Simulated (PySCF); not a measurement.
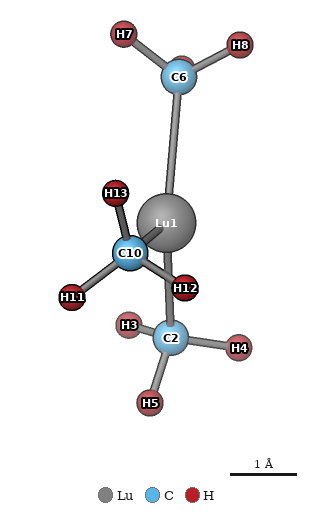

Starting structure of C₃H₉Lu. A ball-and-stick model, seen from a free direction.

The start is a saddle point found before, displaced along its imaginary mode.

Method: RKS TPSS, Lu lcecp-1-SVP with ECP60, C def2-SVP, H def2-SVP; non-relativistic Hamiltonian with scalar-relativistic core potentials; density fitting (PySCF).

The input:
```
mol = gto.M(atom='''
Lu    -0.00000     0.00000     0.02093
C      2.35557    -0.00954    -0.07970
H      2.76796     0.65652    -0.88730
H      2.81569     0.37258     0.87522
H      2.80682    -1.02646    -0.25000
C     -1.16952     2.04476    -0.07970
H     -1.95254     2.06886    -0.88730
H     -1.73051     2.25217     0.87522
H     -0.51447     2.94401    -0.25000
C     -1.18605    -2.03522    -0.07970
H     -0.81542    -2.72538    -0.88730
H     -1.08518    -2.62475     0.87522
H     -2.29235    -1.91755    -0.25000''',
    basis={'Lu': 'lcecp-1-SVP', 'C': 'def2-SVP', 'H': 'def2-SVP'},
    ecp={'Lu': 'lcecp-1-SVP'},
    charge=0, spin=0)
mf = dft.RKS(mol, xc='TPSS')
mf.grids.atom_grid = (50, 194)  # f atoms: at least (60, 302), unpruned
mf = mf.density_fit()  # Lu AutoAux, C def2-universal-JKFIT, H def2-universal-JKFIT
mf.conv_tol = 1e-08; mf.max_cycle = 55
mf.kernel(dm0)
# quasi-Newton relaxation in Cartesian coordinates to a largest gradient under 0.00045 Eh/bohr, steps kept in the point group
```

Launched with:
```bash
OMP_NUM_THREADS=2 python run.py
```

What does the optimiser find from here?

Answer. The energy falls by 1.72 kcal/mol in 15 geometry steps. The largest force component goes from 0.39 to 0.0059 eV/Å. Lu1 moves most after the best rigid fit: 0.68 Å. By element the largest moves are Lu 0.68 Å, H 0.43 Å, C 0.15 Å. Near-neighbour distances that change, for instance: Lu1–C10 2.358 → 2.337 Å, C10–H11 1.125 → 1.113 Å. Among the angles between lasting bonds that change: C2–Lu1–C6 119.8° → 110.6°, Lu1–C10–H12 111.7° → 115.3°, Lu1–C10–H11 113.2° → 110.4°.

The structure at the end:

```xyz
13

Lu    0.0000    0.0000    0.7055
C     2.2186   -0.0018   -0.0274
H     2.3420    0.6846   -0.8944
H     2.9683    0.3314    0.7255
H     2.5513   -1.0048   -0.3737
C    -1.1078    1.9223   -0.0274
H    -1.7638    1.6859   -0.8944
H    -1.7711    2.4049    0.7255
H    -0.4055    2.7119   -0.3737
C    -1.1109   -1.9205   -0.0274
H    -0.5782   -2.3705   -0.8944
H    -1.1971   -2.7363    0.7255
H    -2.1459   -1.7071   -0.3737
```

The end point in the same view:

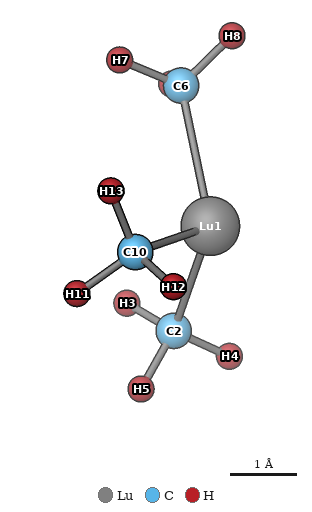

Cost: the PySCF run behind this (13 atoms in its input) took 1.8 min on 2 threads of Intel Xeon 6975P-C (Granite Rapids). The host was shared with other jobs, which can slow a run.
